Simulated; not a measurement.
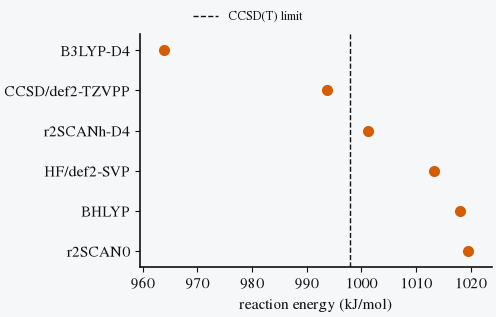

Electronic reaction energy of CH₅F₂NOSi (CO[Si](N)(F)F) → F₂ (FF) + CH₅NOSi (CO[Si]N) [singlet] (SMILES in brackets) at several levels (functionals in def2-TZVPP unless a basis is named), isolated molecules at PBE0-D4 triple-zeta geometries, minima by their frequencies, no zero-point or thermal terms. The line is frozen-core CCSD(T) at the basis limit (MP2 extrapolated from triple and quadruple zeta, plus CCSD(T) less MP2 in a smaller set). No dispersion term is added to BHLYP and r2SCAN0. The distance of CCSD/def2-TZVPP and HF/def2-SVP to the limit includes basis error. The limit lies 18.7 kJ/mol from CCSD(T)/def2-TZVPP, so the line itself is uncertain by a part of that.

> What do zero-point energy and temperature add?

Zero-point change −10.9 kJ/mol; at 298.15 K and 1 bar the CCSD(T) limit plus thermal terms gives an enthalpy of reaction of 989.2 and a free energy of 947.0 kJ/mol (harmonic PBE0-D4 modes, ideal gas).

> Which level comes closest to the line (CCSD(T) limit), and which misses most?

Closest r2SCANh-D4 (1001.2 kJ/mol), against 998.0 kJ/mol; farthest B3LYP-D4 (963.9 kJ/mol).

Known limits of this run: one conformer of each flexible molecule.
